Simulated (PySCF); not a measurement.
# CH2Cl2 (dichloromethane) at 6 levels

We compute a comparison of 6 runs (B3LYP/6-31G*, BHLYP/aug-cc-pVDZ, BLYP/aug-cc-pVDZ, TPSS/aug-cc-pVDZ, r2SCAN/aug-cc-pVDZ, wB97M-V/aug-cc-pVDZ) of CH2Cl2 (dichloromethane). The job is set up through a Python script.

The results are computed with PySCF 2.14.0.

1 further run of the same task is left out (set aside as unsound or not needed).

## (1) The structure to begin with

CH2Cl2: 5 atoms, total charge 0, spin state singlet. As SMILES, `ClCCl`. The coordinates come from a PBE0-D4/def2-TZVP relaxation.

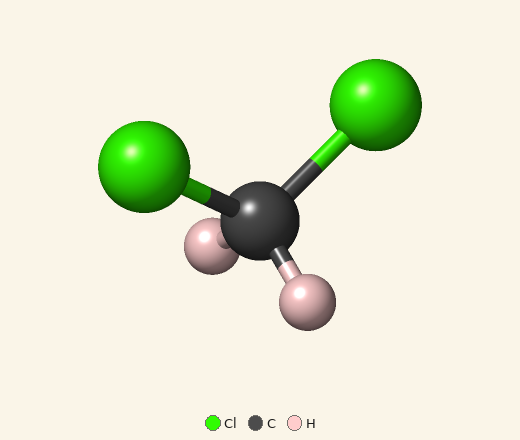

The structure, seen from a chosen angle (chlorine green, carbon dark grey, hydrogen pink).

## (2) A single-point energy at B3LYP/6-31G(d) (spherical functions) (run 1)

Input file start.xyz:

```xyz
5
CH2Cl2
Cl     1.630750    -0.338670     0.265360
C     -0.101090    -0.082670     0.062890
Cl    -0.474220     1.284450    -0.984760
H     -0.525010    -0.976700    -0.384090
H     -0.530410     0.113600     1.040610
```

Input file calc.py:

```python
from pyscf import gto, dft

system = gto.Mole()
system.atom = 'start.xyz'
system.verbose = 3
system.basis = '6-31g*'
system.max_memory = 1860
system.build()

mf = dft.RKS(system, xc='b3lyp')
mf.conv_tol = 1e-10
mf.grids.level = 5
mf.kernel()
if not mf.converged:
    mf = mf.newton().run(mf.mo_coeff, mf.mo_occ)

etot = mf.e_tot
print('Final energy', etot)
```

Run with:

```console
$ OMP_NUM_THREADS=1 python calc.py
```

Output:

```text
converged SCF energy = -959.688117894971
Final energy -959.6881178949714
```

It took 6.9 s on 1 thread of Arm Neoverse V1, shared host; peak memory 0.3 GiB.

## (3) A single-point energy at BHLYP/aug-cc-pVDZ (run 2)

Input file job.py:

```python
from pyscf import gto, dft

system = gto.M(
    atom=[
    ('Cl', (1.630750, -0.338670, 0.265360)),
    ('C', (-0.101090, -0.082670, 0.062890)),
    ('Cl', (-0.474220, 1.284450, -0.984760)),
    ('H', (-0.525010, -0.976700, -0.384090)),
    ('H', (-0.530410, 0.113600, 1.040610)),
],
    basis='aug-cc-pvdz',
    max_memory=1860,
    verbose=4,
)

ks = dft.RKS(system)
ks.xc = 'bhandhlyp'
ks.grids.level = 5
ks.conv_tol = 1e-10
ks.kernel()
if not ks.converged:
    ks = ks.newton().run(ks.mo_coeff, ks.mo_occ)

energy = ks.e_tot
print('E = %.10f Eh' % energy)
```

Run with:

```console
$ OMP_NUM_THREADS=1 python job.py
```

Output:

```text
PySCF version 2.14.0

[... 71 lines left out ...]
converged SCF energy = -959.693709026793
E = -959.6937090268 Eh
```

Run time: 13 s. Hardware: 1 thread of Arm Neoverse V1, shared host; peak memory 0.47 GiB.

Runs 3 to 5 aren't shown in full; the table further down has their settings and results.

## (4) A single-point energy at wB97M-V/aug-cc-pVDZ (run 6)

Input file run.py:

```python
from pyscf import gto, dft

system = gto.Mole()
system.atom = '''
Cl       1.630750      -0.338670       0.265360
C       -0.101090      -0.082670       0.062890
Cl      -0.474220       1.284450      -0.984760
H       -0.525010      -0.976700      -0.384090
H       -0.530410       0.113600       1.040610
'''
system.verbose = 3
system.basis = 'aug-cc-pvdz'
system.charge = 0
system.max_memory = 1860
system.build()

mf = dft.RKS(system)
mf.xc = 'wb97m-v'
mf.grids.level = 5
mf.conv_tol = 1e-10
mf.nlcgrids.level = 1
mf.kernel()
if not mf.converged:
    mf = mf.newton().run(mf.mo_coeff, mf.mo_occ)

e_final = mf.e_tot
print('Final energy', e_final)
```

Run with:

```console
$ OMP_NUM_THREADS=1 python run.py
```

Output:

```text
converged SCF energy = -959.652953835662
Final energy -959.6529538356617
```

It took 61 s on 1 thread of Arm Neoverse V1, shared host; peak memory 0.52 GiB.

## (5) The series

| run | level | nlc grid | energy (Eh) | dipole moment (D) | HOMO energy (eV) | LUMO energy (eV) | wall time |
| --- | --- | --- | --- | --- | --- | --- | --- |
| 1 | B3LYP/6-31G* (spherical functions) | – | -959.688118 | 1.81 | -8.38 | -0.13 | 6.9 s |
| 2 | BHLYP/aug-cc-pVDZ | – | -959.693709 | 1.74 | -10.07 | 0.08 | 13 s |
| 3 | BLYP/aug-cc-pVDZ | – | -959.688207 | 1.61 | -7.21 | -1.26 | 14 s |
| 4 | TPSS/aug-cc-pVDZ | – | -959.768767 | 1.65 | -7.46 | -1.15 | 28 s |
| 5 | r2SCAN/aug-cc-pVDZ | – | -959.633828 | 1.68 | -7.66 | -1.02 | 27 s |
| 6 | wB97M-V/aug-cc-pVDZ | 1 | -959.652954 | 1.68 | -11.08 | 0.36 | 61 s |

## (6) Outcome

| quantity | value |
| --- | --- |
| run 6: total energy | -959.65295 Eh |
| run 6: dipole moment | 1.68 D |
| run 6: HOMO energy | -11.08 eV |
| run 6: LUMO energy | 0.36 eV |
| run 6: HOMO–LUMO gap | 11.44 eV |

**Reading.** The dipole moment (its size) runs from 1.61 D (BLYP/aug-cc-pVDZ) to 1.81 D (B3LYP/6-31G*). The two ends differ in method and basis. The HOMO–LUMO gap runs from 5.95 eV (BLYP/aug-cc-pVDZ) to 11.44 eV (wB97M-V/aug-cc-pVDZ). Totals of different functionals can't be ranked against each other. All runs together took 2.5 min, the longest 61 s.
